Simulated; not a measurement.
## Nb(110) / 4.5 Å / 7 layers W(110) / 4.5 Å / Nb(110): current against voltage

Wanted: I(V), the biased transmission and the potential profile of Nb(110) / 4.5 Å / 7 layers W(110) / 4.5 Å / Nb(110).

Program: an electronic-structure code. Level of theory: plane-wave DFT, PBE, PAW files; density and current solved under bias between two reservoirs (Landauer), atoms on ideal sites; PAW set soft_1. Results are calculated unless marked as measured.

## Step 1: Set-up

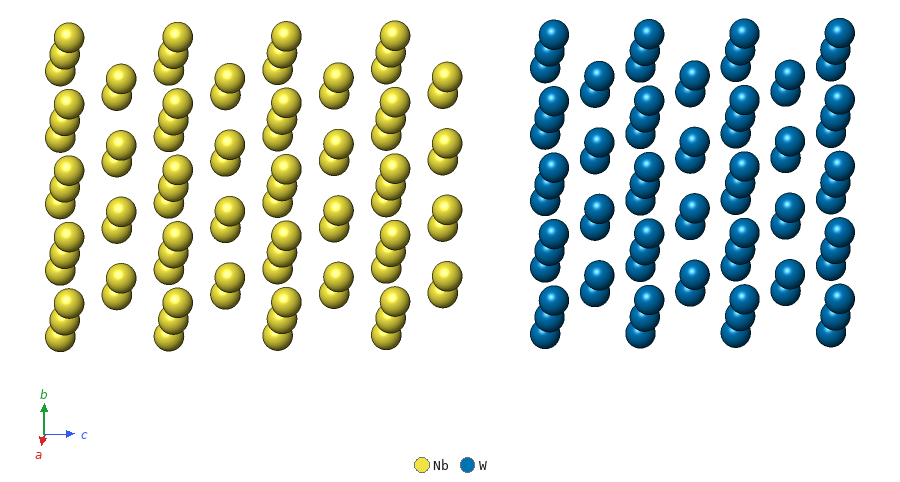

The starting structure, seen in part (niobium yellow, tungsten blue). Drawn is a stretch of 33 Å of the 68 Å that the atoms span along c, seen along the normal of the bc plane, with neighbouring cells across it.

The cell holds 29 atoms: 22 Nb and 7 W. Its edges and angles: a = 2.863 Å, b = 2.863 Å, c = 82.061 Å, α = 90.0°, β = 90.0°, γ = 109.5°. It derives from Nb and W. Regions: left lead, 11 atoms (11 Nb); right lead, 11 atoms (11 Nb); film, 7 atoms (7 W). Vacuum lies along c.

## Step 2: With a voltage probe of 50 meV

The density is solved on a 7×7 mesh with one point along the slab's normal, since vacuum closes the cell; the transmission takes a finer 14×14 mesh, because tunnelling weighs small parts of the zone. The current is taken at 300 K, and the energy step of 0.036 eV resolves that Fermi function; the density is filled with the wider smearing of 0.1 eV, which the coarser mesh needs. The outer part of each lead acts as a reservoir. The middle film gets a voltage probe: a level width of 0.05 eV and a Fermi level of its own, at which no net current enters it.

input.yaml reads:

```yaml
crystal:
  lattice:
    - [1.65315, -2.3379071506, 0.0]
    - [1.65315, 2.3379071506, 0.0]
    - [0.0, 0.0, 82.06056297]
  atoms:
    - { symbol: Nb, position: [0.0, 0.0, 0.0853028513] }
    - { symbol: Nb, position: [0.5, 0.5, 0.1137928722] }
    - { symbol: Nb, position: [0.0, 0.0, 0.142282893] }
    - { symbol: Nb, position: [0.5, 0.5, 0.1707729139] }
    - { symbol: Nb, position: [0.0, 0.0, 0.1992629347] }
    - { symbol: Nb, position: [0.5, 0.5, 0.2277529556] }
    - { symbol: Nb, position: [0.0, 0.0, 0.2562429764] }
    - { symbol: Nb, position: [0.5, 0.5, 0.2847329973] }
    - { symbol: Nb, position: [0.0, 0.0, 0.3132230182] }
    - { symbol: Nb, position: [0.5, 0.5, 0.341713039] }
    - { symbol: Nb, position: [0.0, 0.0, 0.3702030599] }
    - { symbol: W, position: [0.5, 0.5, 0.4250406071] }
    - { symbol: W, position: [0.0, 0.0, 0.4500270714] }
    - { symbol: W, position: [0.5, 0.5, 0.4750135357] }
    - { symbol: W, position: [0.0, 0.0, 0.5] }
    - { symbol: W, position: [0.5, 0.5, 0.5249864643] }
    - { symbol: W, position: [0.0, 0.0, 0.5499729286] }
    - { symbol: W, position: [0.5, 0.5, 0.5749593929] }
    - { symbol: Nb, position: [0.0, 0.0, 0.6297969401] }
    - { symbol: Nb, position: [0.5, 0.5, 0.658286961] }
    - { symbol: Nb, position: [0.0, 0.0, 0.6867769818] }
    - { symbol: Nb, position: [0.5, 0.5, 0.7152670027] }
    - { symbol: Nb, position: [0.0, 0.0, 0.7437570236] }
    - { symbol: Nb, position: [0.5, 0.5, 0.7722470444] }
    - { symbol: Nb, position: [0.0, 0.0, 0.8007370653] }
    - { symbol: Nb, position: [0.5, 0.5, 0.8292270861] }
    - { symbol: Nb, position: [0.0, 0.0, 0.857717107] }
    - { symbol: Nb, position: [0.5, 0.5, 0.8862071278] }
    - { symbol: Nb, position: [0.0, 0.0, 0.9146971487] }
kpoints:
  mp_grid: { grid: [7, 7, 1] }
hamiltonian:
  xc: pbe
  pseudopotentials: { kind: paw, paw: { folder: soft_1 } }
scf:
  occupations: { method: fermi_dirac, width: 0.1 }
  max_iter: 80
output:
  current_voltage:
    leads: [[4, 6], [22, 24]]
    bias: [0.5]
    kmesh: [14, 14]
    de: 0.036
    electrode_ends: [10, 18]
    voltage_probe: { sites: [11, 17], broadening: 0.05 }
  write_potential: true
  write_density: true
  volumetric_format: npy
```

The run is started by

```
$ dft run input.yaml --threads 4 --pin off --max-ram 15360MiB --backend cpu --events-out ev --progress --plain --runs-dir out
```

Numbers of over 12 decimals in the logs are rounded to 6 here.

The program printed:

```text
Engine: dft, aarch64-unknown-linux-gnu
Pseudopotentials: kind: paw
Pseudopotential: Nb, paw, valence charge 13, recommended cutoff 420 eV (normal), soft_1/Nb.paw
Pseudopotential: W, paw, valence charge 14, recommended cutoff 420 eV (normal), soft_1/W.paw
Functional definition: PBE
  parameter kappa = 0.804
  parameter beta = 0.066725
  exchange = pbe_x(kappa = kappa, mu = beta*pi^2/3)
  correlation = pbe_c(beta = beta)
Crystal: 29 atoms, lattice volume = 634.314 Å³
Basis set: ecut = 420 eV, 12433 PW (Γ)
Bands: 231, of which v1, the nominal top of the filled ones, is band 192 counted from 1 (191 counted from 0)
Symmetry: 8 space group operations
Space group: Cmmm (ITA 65), of the structure as read, at distance tolerance 8.6e-5 Å
k-points: 16 of 49
Non-local potential: Nb, projectors of the file, l = 0: 3, l = 1: 2, l = 2: 2, l = 3: 1
Non-local potential: W, projectors of the file, l = 0: 3, l = 1: 2, l = 2: 2, l = 3: 1
PAW form: soft (Blöchl's): semilocal exchange-correlation on the pseudo side does not see the compensation charge
PAW one-centre angular grid: Nb, 590 points (default); XC on 64 Gauss nodes
PAW one-centre angular grid: W, 590 points (default); XC on 64 Gauss nodes
Initial density: superposition of atomic densities (neutral atoms: chi_scale 0, normalization atom)
Initial wavefunctions: pseudopotential atomic-orbital guess
Functional: x = pbe(κ = 0.804, μ = 0.219515), c = pbe(β = 0.066725)
SCF iter   1: F=—  HF=-172863.945818 eV  |F-HF|=—  |Δ(HF+E_count)|=         —  Δρ=7.57e-2  dr2=6.55e2  ethr=3.10e-3  ⟨swp⟩=8.1  Hψ=15495  notcnv=0  defer=3
preconditioner: auto → LDOS  [metal: Δε(μ)=0.002 eV  Ē_g=4.220 eV  σ=0.100 eV  W_gap=0.00  n_scr=164 (ndim 8)  ℏωp=18.2 eV  f_vac=0.144  D(μ)=25.86/eV (n_scr^D=240)  β→1.0]
SCF iter   2: F=—  HF=-172855.223521 eV  |F-HF|=—  |Δ(HF+E_count)|=    8.72e0  Δρ=4.85e-2  dr2=1.38e3  ethr=3.10e-3  ⟨swp⟩=12.2  Hψ=21397  notcnv=0  defer=55
SCF iter   3: F=—  HF=-172845.284872 eV  |F-HF|=—  |Δ(HF+E_count)|=    9.94e0  Δρ=1.41e-2  dr2=4.78e1  ethr=3.10e-3  ⟨swp⟩=9.6  Hψ=13310  notcnv=0  defer=19
SCF iter   4: F=—  HF=-172845.527766 eV  |F-HF|=—  |Δ(HF+E_count)|=   2.43e-1  Δρ=6.07e-3  dr2=4.02e0  ethr=3.10e-3  ⟨swp⟩=3.7  Hψ=5308  notcnv=0  defer=25
SCF iter   5: F=—  HF=-172845.350123 eV  |F-HF|=—  |Δ(HF+E_count)|=   1.78e-1  Δρ=1.70e-3  dr2=5.57e-1  ethr=1.05e-3  ⟨swp⟩=3.4  Hψ=5316  notcnv=0  defer=27
SCF iter   6: F=—  HF=-172845.283601 eV  |F-HF|=—  |Δ(HF+E_count)|=   6.65e-2  Δρ=8.91e-4  dr2=4.84e-2  ethr=1.45e-4  ⟨swp⟩=2.9  Hψ=5354  notcnv=0  defer=24
SCF iter   7: F=—  HF=-172845.275342 eV  |F-HF|=—  |Δ(HF+E_count)|=   8.26e-3  Δρ=9.33e-4  dr2=2.28e-1  ethr=1.26e-5  ⟨swp⟩=3.1  Hψ=6852  notcnv=0  defer=24
SCF iter   8: F=—  HF=-172845.270785 eV  |F-HF|=—  |Δ(HF+E_count)|=   4.56e-3  Δρ=1.78e-4  dr2=2.12e-3  ethr=1.26e-5  ⟨swp⟩=2.2  Hψ=5435  notcnv=0  defer=21
SCF iter   9: F=—  HF=-172845.271354 eV  |F-HF|=—  |Δ(HF+E_count)|=   5.69e-4  Δρ=9.56e-5  dr2=1.92e-4  ethr=5.52e-7  ⟨swp⟩=2.8  Hψ=5450  notcnv=0  defer=21
SCF iter  10: F=—  HF=-172845.271297 eV  |F-HF|=—  |Δ(HF+E_count)|=   5.69e-5  Δρ=3.38e-5  dr2=4.97e-5  ethr=5.01e-8  ⟨swp⟩=3.1  Hψ=6655  notcnv=0  defer=21
SCF iter  11: F=—  HF=-172845.271352 eV  |F-HF|=—  |Δ(HF+E_count)|=   5.51e-5  Δρ=8.68e-6  dr2=3.54e-6  ethr=1.29e-8  ⟨swp⟩=2.5  Hψ=5123  notcnv=0  defer=22
SCF iter  12: F=—  HF=-172845.271355 eV  |F-HF|=—  |Δ(HF+E_count)|=   3.29e-6  Δρ=3.28e-6  dr2=1.98e-7  ethr=9.21e-10  ⟨swp⟩=2.3  Hψ=5270  notcnv=0  defer=22
SCF iter  13: F=-172845.271356 eV  HF=-172845.271356 eV  |F-HF|=5.76e-8  |Δ(HF+E_count)|=   1.93e-7  Δρ=1.01e-6  dr2=7.30e-8  ethr=2.60e-11  ⟨swp⟩=16.8  Hψ=14314  notcnv=0
SCF 1 converged in 13 iterations: F = -172845.271356 eV  dr2 = 7.30e-8
  greatest PAW one-centre occupation: 0.999 electrons in one spin orbital (limit 2), on the W atom at site 14 (counted from 0), in its partial waves of l = 0
bias +0 V, iteration  1: dr2 2.18e-1 eV, mean Fermi level 14.2393 eV
bias +0 V, iteration  2: dr2 4.20e-3 eV, mean Fermi level 14.2388 eV
bias +0 V, iteration  3: dr2 8.21e-4 eV, mean Fermi level 14.2393 eV
bias +0 V, iteration  4: dr2 6.25e-5 eV, mean Fermi level 14.2395 eV
bias +0 V, iteration  5: dr2 5.46e-6 eV, mean Fermi level 14.2396 eV
bias +0 V, iteration  6: dr2 5.19e-7 eV, mean Fermi level 14.2396 eV
bias +0 V, iteration  7: dr2 2.73e-8 eV, mean Fermi level 14.2396 eV
transmission: 365 of 3648 steps passed
transmission: 730 of 3648 steps passed
[...]
transmission: 3648 of 3648 steps passed
bias +0.5 V, iteration  1: dr2 1.89e3 eV, mean Fermi level 14.2760 eV
bias +0.5 V, iteration  2: dr2 3.60e2 eV, mean Fermi level 14.2442 eV
bias +0.5 V, iteration  3: dr2 2.74e0 eV, mean Fermi level 14.2401 eV
bias +0.5 V, iteration  4: dr2 1.21e-1 eV, mean Fermi level 14.2393 eV
bias +0.5 V, iteration  5: dr2 1.34e-3 eV, mean Fermi level 14.2392 eV
bias +0.5 V, iteration  6: dr2 9.68e-4 eV, mean Fermi level 14.2391 eV
bias +0.5 V, iteration  7: dr2 1.82e-4 eV, mean Fermi level 14.2391 eV
bias +0.5 V, iteration  8: dr2 1.04e-5 eV, mean Fermi level 14.2391 eV
bias +0.5 V, iteration  9: dr2 8.49e-7 eV, mean Fermi level 14.2391 eV
bias +0.5 V, iteration 10: dr2 3.96e-8 eV, mean Fermi level 14.2391 eV
transmission: 365 of 3648 steps passed
transmission: 730 of 3648 steps passed
[...]
transmission: 3648 of 3648 steps passed
bias +0.5 V, iteration  1: dr2 2.01e0 eV, mean Fermi level 14.2318 eV
bias +0.5 V, iteration  2: dr2 1.62e-1 eV, mean Fermi level 14.2308 eV
bias +0.5 V, iteration  3: dr2 1.21e-2 eV, mean Fermi level 14.2301 eV
bias +0.5 V, iteration  4: dr2 3.47e-4 eV, mean Fermi level 14.2301 eV
bias +0.5 V, iteration  5: dr2 6.50e-6 eV, mean Fermi level 14.2301 eV
bias +0.5 V, iteration  6: dr2 2.72e-6 eV, mean Fermi level 14.2301 eV
bias +0.5 V, iteration  7: dr2 1.56e-6 eV, mean Fermi level 14.2301 eV
bias +0.5 V, iteration  8: dr2 8.24e-8 eV, mean Fermi level 14.2301 eV
transmission: 365 of 3648 steps passed
transmission: 730 of 3648 steps passed
[...]
transmission: 3648 of 3648 steps passed
bias +0.5 V, iteration  1: dr2 4.60e-1 eV, mean Fermi level 14.2336 eV
bias +0.5 V, iteration  2: dr2 6.65e-2 eV, mean Fermi level 14.2338 eV
bias +0.5 V, iteration  3: dr2 3.40e-3 eV, mean Fermi level 14.2343 eV
bias +0.5 V, iteration  4: dr2 6.59e-5 eV, mean Fermi level 14.2344 eV
bias +0.5 V, iteration  5: dr2 5.36e-6 eV, mean Fermi level 14.2343 eV
bias +0.5 V, iteration  6: dr2 7.23e-7 eV, mean Fermi level 14.2343 eV
bias +0.5 V, iteration  7: dr2 3.55e-7 eV, mean Fermi level 14.2343 eV
bias +0.5 V, iteration  8: dr2 2.43e-8 eV, mean Fermi level 14.2343 eV
transmission: 365 of 3648 steps passed
transmission: 730 of 3648 steps passed
[...]
transmission: 3648 of 3648 steps passed
WARN: The output density's exchange-correlation potential varies sharply where the density is thin. Do not read a vacuum level from v_tot or v_xc, or from such a field of the output density. On a cell that repeats whose density bears no net charge and no dipole along the vacuum's axis use v_es (v_loc + v_h of the components); under efield.dipole_correction with no amplitude use v_es + v_field, which holds any externa [...]
SCF converged after 13 iterations
Free energy (F): -172845.271356 eV
Harris-Foulkes:  -172845.271356 eV  (|F-HF|=5.76e-8)
Internal energy: -172843.994297 eV  (E = F + TS)
E sigma→0 (E₀):  -172844.632826 eV
Entropy (-TS):   -1.277059 eV (-44.037 meV/atom)
Fermi energy:    14.236229 eV
--- Per-component energies (eV) ---
  E_band       = -3884.719759
  E_kinetic    = 11144.700736
  E_local      = -485152.976630  (includes V_loc(G=0)·N_el)
  E_nonlocal   = 1915.588355
  E_hartree    = 238978.102067
  E_xc         = -5509.134076
  E_vxc        = -6019.251398  (∫ρ·V_xc dr)
  E_paw        = -127853.792317  (= ΣΔE_a)
  E_vpaw       = -3729.212023  (= ΣTr[D̂ρ^β])
  E_aug_tail   = 0.001936  (compensation charges beyond the density's cutoff)
  E_ewald      = 193633.515631
  E_smearing   = -1.277059  (= −TS)
  E_closure    = 0.000000  (closes the sum)
  Σ components = -172845.271356   (vs F -172845.271356, Δ=0.00e0)
--- Band table (eV; the first three rows and the last of 16) ---
  k-point 0: bands = [... 188 lower, 14.4227, 14.4250, 14.4346, 14.4346, 14.5412, 14.5425, 14.5646, 14.5646, ... 35 higher]
  k-point 1: bands = [... 188 lower, 14.1411, 14.1420, 14.1678, 14.2234, 14.2244, 14.2368, 14.2962, 14.3024, ... 35 higher]
  k-point 2: bands = [... 188 lower, 13.8818, 13.9488, 13.9489, 14.0318, 14.0320, 14.0491, 14.0493, 14.1279, ... 35 higher]
  k-point 15: bands = [... 188 lower, 15.2305, 15.3289, 15.3423, 15.4152, 15.6827, 15.8982, 15.9064, 15.9104, ... 35 higher]
--- Current–voltage curve ---
  leads      : [4, 6] from 7.00 to 30.38 and [22, 24] from 51.68 to 75.06 Å, reservoirs outside 21.88 and 60.18
  electrodes : end at 30.38 and 51.68 Å
  density    : 389 bands, filled at a thermal energy of 1.000e-1 eV; current at 300 K
  bias (V)   current (A)   every other point   every other energy   edges, levels   drop (V)   electrons moved   misfit (meV)   iterations
        +0      0.0000e0            0.0000e0             0.0000e0        0.0000e0     +0.000            0.00e0           37.7   7
      +0.5     4.4608e-6           5.3570e-6            4.4680e-6       4.9776e-8     +0.473           2.21e-3           41.1   26
  At 0 V the conductance is 1.1568e-5 S, 1.4965e14 S/m².
```

It took 41 min on 4 threads of Arm Neoverse V1, shared host; peak memory 7.9 GiB.

This step gave:

| Property | Result |
| --- | --- |
| free energy | -172845.2714 eV |
| energy at zero smearing | -172844.6328 eV |
| Fermi energy | 14.24 eV |
| conductance at 0 V | 1.50e14 S/m² |
| conductance at 0 V per cell | 0.1493 G₀ |
| current at 0.5 V | 4.46e-6 A |
| voltage drop at 0.5 V | 0.4732 V |
| cell area | 7.730 Å² |
| I/V at the lowest positive bias, per cell | 0.1151 G₀ |

Cell area 7.730 Å². The current through one cell, I by bias:

```
bias (V)  current through one cell, I (μA)
   0.000                                 0
   0.500                              4.46
```

Curves for up to five of the biases; the window between the two Fermi levels is ±V/2. Transmission per spin, zone mean against energy, zero at the mean Fermi level; read off at these points:

```
energy (eV)     0 V   0.5 V
     -0.540       -  0.0137
     -0.468       -  0.0116
     -0.360       -  0.0185
     -0.288  0.0261  0.0323
     -0.216  0.0372  0.0252
     -0.108  0.0447  0.0262
     -0.036  0.0643  0.0370
      0.000  0.0653  0.0371
      0.036  0.0615  0.0343
      0.108  0.0549  0.0320
      0.216  0.0509  0.0331
      0.288  0.0440  0.0364
      0.360       -  0.0335
      0.468       -  0.0299
      0.540       -  0.0319
```

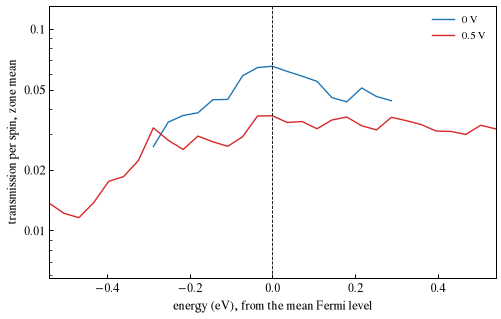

Transmission per spin, zone mean against energy.

Table of open channels of the leads at 0 V, zone mean by energy, zero at the Fermi level:

```
energy (eV)  channels left  channels right
     -0.288           1.91            1.91
     -0.252           2.14            2.14
     -0.216           2.24            2.24
     -0.180           2.18            2.18
     -0.144           2.16            2.16
     -0.108           2.10            2.10
     -0.072           2.06            2.06
     -0.036           2.02            2.02
      0.000           1.98            1.98
      0.036           1.84            1.84
      0.072           1.80            1.80
      0.108           1.64            1.64
      0.144           1.56            1.56
      0.180           1.49            1.49
      0.216           1.41            1.41
      0.252           1.36            1.36
      0.288           1.32            1.32
```

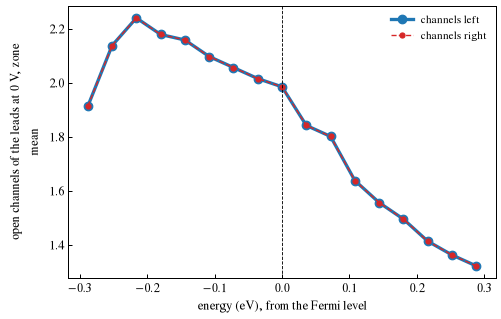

Open channels of the leads at 0 V, zone mean against energy.

Table of Hartree potential energy less that at 0 V, planar mean, 0.5 V by z:

```
z (Å)  Hartree potential energy less that at 0 V, planar mean, 0.5 V (eV)
    0                                                             -0.0062
    5                                                               0.238
   10                                                               0.244
   15                                                               0.241
   20                                                               0.226
   25                                                               0.229
   30                                                               0.221
   35                                                              0.0443
   40                                                              0.0243
   45                                                             -4.8e-4
   50                                                              -0.143
   55                                                              -0.239
   60                                                              -0.241
   65                                                              -0.248
   70                                                              -0.255
   75                                                              -0.255
   80                                                              -0.113
```

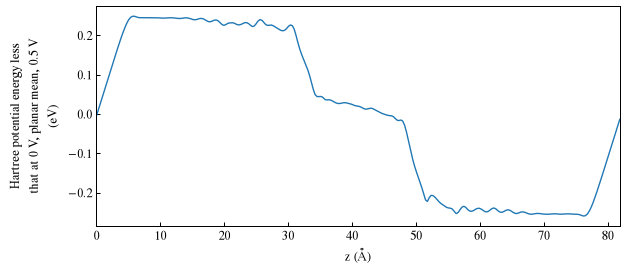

Hartree potential energy less that at 0 V, planar mean, 0.5 V against z.

The biased cycles converged, and the potential of a lead differs from one period to the next by at most 41 meV, within some hundredths of an eV as wanted.

By hand: at 0.5 V the transmission averages 0.0321 per spin between −V/2 and V/2, so I ≈ G0 T V = 7.748×10⁻⁵ S × 0.0321 × 0.5 V = 1.2e-6 A, against 4.5e-6 A from the program's sum. The listed transmission is the coherent part alone; the rest of the current passes by way of the voltage probe.

[end of part 1 of 2]

[Logs are printed without paths, hosts, clocks, repeated set-up lines and the standing remarks that a program may print on its own settings, such as how far it seeks lower states.]

[Hosts, paths, dates, database ids (printed as entryN), source tags and the programs' standing remarks are cut or masked in the printed files.]
